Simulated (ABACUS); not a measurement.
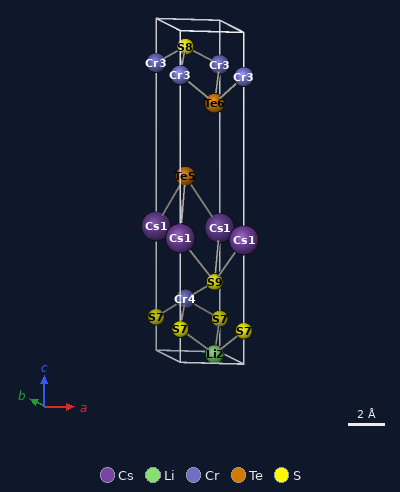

*The starting structure (ball-and-stick view of the cell of the calculation, seen slightly off an axis; atoms are numbered from 1 in the order of the input).*

## Run report: CsLiCr₂Te₂S₃, geometry relaxation (part 1 of 4)

- system: CsLiCr₂Te₂S₃ (P3m1, 9 atoms in the cell)
- method: Kohn-Sham DFT of a periodic cell, PBEsol, PseudoDojo NC SR 0.4.1 PBE standard (ABACUS 3.10.1)

The structure was built on a prototype by a generator; it need not be a known phase. The run did not end well. It belongs to a series of runs on one base structure; here: dispersion = none.

**What the program printed**
```
ABACUS v3.10.1

               Atomic-orbital Based Ab-initio Computation at UStc

 ------------------------------------------------------------------------------------

 READING GENERAL INFORMATION
                           global_out_dir = OUT.CsLiCr2Te2S3/
                           global_in_card = INPUT
                               pseudo_dir = ./
                              orbital_dir = ./
                                    DSIZE = 4
                                    GSIZE = 1

 READING UNITCELL INFORMATION
                                    ntype = 5
                  lattice constant (Bohr) = 1.88973
              lattice constant (Angstrom) = 1

 READING ATOM TYPE 1
                               atom label = Cs
                      L=0, number of zeta = 3
                      L=1, number of zeta = 2
                      L=2, number of zeta = 2
             number of atom for this type = 1
               magnetization of element 1 = 0

 READING ATOM TYPE 2
                               atom label = Li
                      L=0, number of zeta = 3
                      L=1, number of zeta = 1
             number of atom for this type = 1
               magnetization of element 2 = 0

 READING ATOM TYPE 3
                               atom label = Cr
                      L=0, number of zeta = 3
                      L=1, number of zeta = 2
                      L=2, number of zeta = 2
                      L=3, number of zeta = 1
             number of atom for this type = 2
               magnetization of element 3 = 3

 READING ATOM TYPE 4
                               atom label = Te
                      L=0, number of zeta = 2
                      L=1, number of zeta = 2
                      L=2, number of zeta = 2
             number of atom for this type = 2
               magnetization of element 4 = 0

 READING ATOM TYPE 5
                               atom label = S
                      L=0, number of zeta = 2
                      L=1, number of zeta = 2
                      L=2, number of zeta = 1
             number of atom for this type = 3
               magnetization of element 5 = 0

                        TOTAL ATOM NUMBER = 9
DIRECT COORDINATES
    atom                   x                   y                   z     mag                  vx                  vy                  vz
taud_Cs1            0.0000000000        0.0000000000        0.3739900000  0.0000        0.0000000000        0.0000000000        0.0000000000
taud_Li1            0.6666700000        0.3333300000        0.0160700000  0.0000        0.0000000000        0.0000000000        0.0000000000
taud_Cr1            0.0000000000        0.0000000000        0.8663700000  3.0000        0.0000000000        0.0000000000        0.0000000000
taud_Cr2            0.3333300000        0.6666700000        0.1683300000  3.0000        0.0000000000        0.0000000000        0.0000000000
taud_Te1            0.3333300000        0.6666700000        0.5389100000  0.0000        0.0000000000        0.0000000000        0.0000000000
taud_Te2            0.6666700000        0.3333300000        0.7727600000  0.0000        0.0000000000        0.0000000000        0.0000000000
taud_S1            0.0000000000        0.0000000000        0.1003000000  0.0000        0.0000000000        0.0000000000        0.0000000000
taud_S2            0.3333300000        0.6666700000        0.9292000000  0.0000        0.0000000000        0.0000000000        0.0000000000
taud_S3            0.6666700000        0.3333300000        0.2340800000  0.0000        0.0000000000        0.0000000000        0.0000000000

                          Volume (Bohr^3) = 1446.99
                             Volume (A^3) = 214.422

 Lattice vectors: (Cartesian coordinate: in unit of a_0)
             +3.60358                  +0                  +0
             -1.80179            +3.12079                  +0
                   +0                  +0            +19.0665
 Reciprocal vectors: (Cartesian coordinate: in unit of 2 pi/a_0)
            +0.277502           +0.160216                  -0
                   -0           +0.320432                  -0
                   +0                  -0           +0.052448
 The esolver type has been set to : ksdft_lcao

                PAO radial cut off (Bohr) = 7

 Read in pseudopotential file is Cs.upf
                     pseudopotential type = NC
          exchange-correlation functional = PBE
                 nonlocal core correction = 1
                        valence electrons = 9
                                     lmax = 3
                           number of zeta = 3
                     number of projectors = 8
                           L of projector = 0
                           L of projector = 0
                           L of projector = 1
                           L of projector = 1
                           L of projector = 2
                           L of projector = 2
                           L of projector = 3
                           L of projector = 3
 XC functional updated to : pbesol
          exchange-correlation functional = PBESOL
                PAO radial cut off (Bohr) = 7

 Read in pseudopotential file is Li.upf
                     pseudopotential type = NC
          exchange-correlation functional = PBE
                 nonlocal core correction = 0
                        valence electrons = 3
                                     lmax = 1
                           number of zeta = 2
                     number of projectors = 4
                           L of projector = 0
                           L of projector = 0
                           L of projector = 1
                           L of projector = 1
 XC functional updated to : pbesol
          exchange-correlation functional = PBESOL
                PAO radial cut off (Bohr) = 7

 Read in pseudopotential file is Cr.upf
                     pseudopotential type = NC
          exchange-correlation functional = PBE
                 nonlocal core correction = 1
                        valence electrons = 14
                                     lmax = 2
                           number of zeta = 4
                     number of projectors = 6
                           L of projector = 0
                           L of projector = 0
                           L of projector = 1
                           L of projector = 1
                           L of projector = 2
                           L of projector = 2
 XC functional updated to : pbesol
          exchange-correlation functional = PBESOL
                PAO radial cut off (Bohr) = 7

 Read in pseudopotential file is Te.upf
                     pseudopotential type = NC
          exchange-correlation functional = PBE
                 nonlocal core correction = 1
                        valence electrons = 16
                                     lmax = 2
                           number of zeta = 3
                     number of projectors = 6
                           L of projector = 0
                           L of projector = 0
                           L of projector = 1
                           L of projector = 1
                           L of projector = 2
                           L of projector = 2
 XC functional updated to : pbesol
          exchange-correlation functional = PBESOL
                PAO radial cut off (Bohr) = 7

 Read in pseudopotential file is S.upf
                     pseudopotential type = NC
          exchange-correlation functional = PBE
                 nonlocal core correction = 1
                        valence electrons = 6
                                     lmax = 2
                           number of zeta = 2
                     number of projectors = 6
                           L of projector = 0
                           L of projector = 0
                           L of projector = 1
                           L of projector = 1
                           L of projector = 2
                           L of projector = 2
 XC functional updated to : pbesol
          exchange-correlation functional = PBESOL
     initial pseudo atomic orbital number = 57
 The readin total magnetization is 6

 SETUP THE ELECTRONS NUMBER
            electron number of element Cs = 9
      total electron number of element Cs = 9
            electron number of element Li = 3
      total electron number of element Li = 3
            electron number of element Cr = 14
      total electron number of element Cr = 28
            electron number of element Te = 16
      total electron number of element Te = 32
             electron number of element S = 6
       total electron number of element S = 18
            AUTOSET number of electrons:  = 90
                           occupied bands = 45
                                   NLOCAL = 152
                                   NBANDS = 57
                                   NBANDS = 57
                                   NLOCAL = 152

%%%%%%%%%%%%%%%%%%%%%%%%%%%%%%%%%%%%%%%%%%%%%%%%%%%%%%%%%%%%%%%%%%%%%%%%%%%%%%%%%%%%%%%%%%%%%%%%%%%%%%%%%%
 Warning: the number of valence electrons in pseudopotential > 1 for Cs: [Xe] 6s1
 Warning: the number of valence electrons in pseudopotential > 1 for Li: [He] 2s1
 Warning: the number of valence electrons in pseudopotential > 6 for Cr: [Ar] 3d5 4s1
 Warning: the number of valence electrons in pseudopotential > 6 for Te: [Kr] 4d10 5s2 5p4
 Pseudopotentials with additional electrons can yield (more) accurate outcomes, but may be less efficient.
 If you're confident that your chosen pseudopotential is appropriate, you can safely ignore this warning.
%%%%%%%%%%%%%%%%%%%%%%%%%%%%%%%%%%%%%%%%%%%%%%%%%%%%%%%%%%%%%%%%%%%%%%%%%%%%%%%%%%%%%%%%%%%%%%%%%%%%%%%%%%

 SETUP THE PLANE WAVE BASIS
 energy cutoff for charge/potential (unit:Ry) = 400
            fft grid for charge/potential = [ 45, 45, 240 ]
                        fft grid division = [ 5, 5, 4 ]
        big fft grid for charge/potential = [ 9, 9, 60 ]
                                     nbxx = 1215
                                     nrxx = 121500

 SETUP PLANE WAVES FOR CHARGE/POTENTIAL
                    number of plane waves = 195757
                         number of sticks = 1285

 PARALLEL PW FOR CHARGE/POTENTIAL
     PROC   COLUMNS(POT)             PW
        1            321          48937
        2            321          48941
        3            322          48944
        4            321          48935
 --------------- sum -------------------
        4           1285         195757
                            number of |g| = 18372
                                  max |g| = 36.18
                                  min |g| = 0

----------- Double Check Mixing Parameters Begin ------------
mixing_type: broyden
mixing_beta: 0.4
mixing_gg0: 1
mixing_gg0_min: 0.1
mixing_beta_mag: 1.6
mixing_gg0_mag: 0
mixing_ndim: 8
----------- Double Check Mixing Parameters End ------------

 LATTICE VECTORS: (CARTESIAN COORDINATE: IN UNIT OF A0)
             +3.60358                  +0                  +0
             -1.80179            +3.12079                  +0
                   +0                  +0            +19.0665
                       right hand lattice = 1
                                   NORM_A = 3.60358
                                   NORM_B = 3.60358
                                   NORM_C = 19.0665
                           ALPHA (DEGREE) = 90
                           BETA  (DEGREE) = 90
                           GAMMA (DEGREE) = 120

 The lattice vectors have been changed (STRU_SIMPLE.cif)

(for optimal symmetric configuration:)
                             BRAVAIS TYPE = 4
                     BRAVAIS LATTICE NAME = 04. Hexagonal cell
                                    ibrav = 4
                                    IBRAV = 4
                                  BRAVAIS = HEXAGONAL CELL
                       LATTICE CONSTANT A = 3.60358
                                C/A RATIO = 5.29099
Original cell was already a primitive cell.
                        ROTATION MATRICES = 24
              PURE POINT GROUP OPERATIONS = 2
                   SPACE GROUP OPERATIONS = 2
                                       C2 = 0
                                       C3 = 0
                                       C4 = 0
                                       C6 = 0
                                       S1 = 1
                                       S3 = 0
                                       S4 = 0
                                       S6 = 0
                              POINT GROUP = C_1h
                                       C2 = 0
                                       C3 = 0
                                       C4 = 0
                                       C6 = 0
                                       S1 = 1
                                       S3 = 0
                                       S4 = 0
                                       S6 = 0
               POINT GROUP IN SPACE GROUP = C_1h

 SETUP K-POINTS
                                    nspin = 2
                   Input type of k points = Monkhorst-Pack(Gamma)
                                   nkstot = 36
                       right hand lattice = 1
(for reciprocal lattice: )
                             BRAVAIS TYPE = 4
                     BRAVAIS LATTICE NAME = 04. Hexagonal cell
                                    ibrav = 4
                       right hand lattice = 1
(for k-lattice: )
                             BRAVAIS TYPE = 4
                     BRAVAIS LATTICE NAME = 04. Hexagonal cell
                                    ibrav = 4
                       right hand lattice = 1
                        ROTATION MATRICES = 24
                               nkstot_ibz = 13
K-POINTS REDUCTION ACCORDING TO SYMMETRY
     IBZ    DIRECT_X    DIRECT_Y    DIRECT_Z  WEIGHT  ibz2bz
       1  0.00000000  0.00000000  0.00000000  0.0278       0
       2  0.16666667  0.00000000  0.00000000  0.1111       1
       3  0.33333333  0.00000000  0.00000000  0.1111       2
       4  0.50000000  0.00000000  0.00000000  0.0556       3
       5  0.16666667  0.16666667  0.00000000  0.0556       7
       6  0.33333333  0.16666667  0.00000000  0.1111       8
       7  0.50000000  0.16666667  0.00000000  0.1111       9
       8 -0.16666667  0.33333333  0.00000000  0.1111      10
       9 -0.16666667  0.16666667  0.00000000  0.0556      11
      10  0.33333333  0.33333333  0.00000000  0.0556      14
      11  0.50000000  0.33333333  0.00000000  0.1111      15
      12 -0.33333333  0.33333333  0.00000000  0.0556      16
      13  0.50000000  0.50000000  0.00000000  0.0278      21

                               nkstot now = 13
[... K-POINTS DIRECT COORDINATES: 13 rows ...]

           k-point number in this process = 13
       minimum distributed K point number = 13
[... stars of the k points ...]
                             nks(nspin=2) = 26
                          nkstot(nspin=2) = 26

[... K-POINTS CARTESIAN COORDINATES: 26 rows ...]

[... K-POINTS DIRECT COORDINATES: 26 rows ...]

 SETUP PLANE WAVES FOR WAVE FUNCTIONS
     energy cutoff for wavefunc (unit:Ry) = 100
              fft grid for wave functions = [ 45, 45, 240 ]
                    number of plane waves = 31799
                         number of sticks = 379

 PARALLEL PW FOR WAVE FUNCTIONS
     PROC   COLUMNS(POT)             PW
        1             95           7951
        2             95           7957
        3             94           7940
        4             95           7951
 --------------- sum -------------------
        4            379          31799

 SET NONLOCAL PSEUDOPOTENTIAL PROJECTORS
 SET NONLOCAL PSEUDOPOTENTIAL PROJECTORS
 SET NONLOCAL PSEUDOPOTENTIAL PROJECTORS
 SET NONLOCAL PSEUDOPOTENTIAL PROJECTORS
 SET NONLOCAL PSEUDOPOTENTIAL PROJECTORS
 max number of nonlocal projetors among all species is 8

 -------------------------------------------
 STEP OF RELAXATION : 1
 -------------------------------------------

 SETUP SEARCHING RADIUS FOR PROGRAM TO SEARCH ADJACENT ATOMS
                  longest orb rcut (Bohr) = 10
   longest nonlocal projector rcut (Bohr) = 2.3
                     search radius (Bohr) = 24.6
              searching radius is (Bohr)) = 24.6
         searching radius unit is (Bohr)) = 1.89
                         PeriodicBoundary = 1
                        Radius(unit:lat0) = 13
                                   glayer = [ 6, 6, 2 ]
                             glayer_minus = [ 5, 5, 1 ]

Find the coordinate range of the input atom(unit:lat0).
                                  min_tau = [ -27, -15.6, -18.8 ]
                                  max_tau = [ 28.8, 17.7, 36.8 ]
                                BoxNumber = [ 11, 11, 3 ]

 SETUP EXTENDED REAL SPACE GRID FOR GRID INTEGRATION
                          real space grid = [ 45, 45, 240 ]
                 big cell numbers in grid = [ 9, 9, 60 ]
             meshcell numbers in big cell = [ 5, 5, 4 ]
                        extended fft grid = [ 16, 16, 17 ]
                dimension of extened grid = [ 42, 42, 95 ]
                            UnitCellTotal = 75
              Atom number in sub-FFT-grid = 7
    Local orbitals number in sub-FFT-grid = 116
                                ParaV.nnr = 80426
                                 init_chg = atomic

 LCAO ALGORITHM --------------- ION=   1  ELEC=   1--------------------------------
          total magnetism (Bohr mag/cell) = 4.29228
       absolute magnetism (Bohr mag/cell) = 4.61726
                        nelec for spin up = 47.1461
                      nelec for spin down = 42.8539

 Density error is 0.105621787522
----------------------------------------------------------
     Energy           Rydberg                 eV
----------------------------------------------------------
 E_KohnSham     -899.6436343647      -12240.2795967881
 E_Harris       -948.8177364236      -12909.3275788227
 E_Fermi        0.6810865314         9.2666576576
----------------------------------------------------------

 LCAO ALGORITHM --------------- ION=   1  ELEC=   2--------------------------------
          total magnetism (Bohr mag/cell) = 0.750967
       absolute magnetism (Bohr mag/cell) = 0.887517
                        nelec for spin up = 45.3755
                      nelec for spin down = 44.6245

 Density error is 0.223387519912
----------------------------------------------------------
     Energy           Rydberg                 eV
----------------------------------------------------------
 E_KohnSham     -897.1529849439      -12206.3925729454
 E_Harris       -717.1985747244      -9757.9872137308
 E_Fermi        0.3951971878         5.3769335881
----------------------------------------------------------

 LCAO ALGORITHM --------------- ION=   1  ELEC=   3--------------------------------
          total magnetism (Bohr mag/cell) = 2.72217
       absolute magnetism (Bohr mag/cell) = 2.87743
                        nelec for spin up = 46.3611
                      nelec for spin down = 43.6389

 Density error is 0.0879632741296
----------------------------------------------------------
     Energy           Rydberg                 eV
```

Time and hardware: the PBEsol cell relaxation behind this (9 atoms in its input) was stopped at its time limit after 15 min of wall time on 4 MPI ranks of AMD EPYC 7571. Command: `OMP_NUM_THREADS=1 mpirun -np 4 abacus > log`. The host was shared with other jobs.
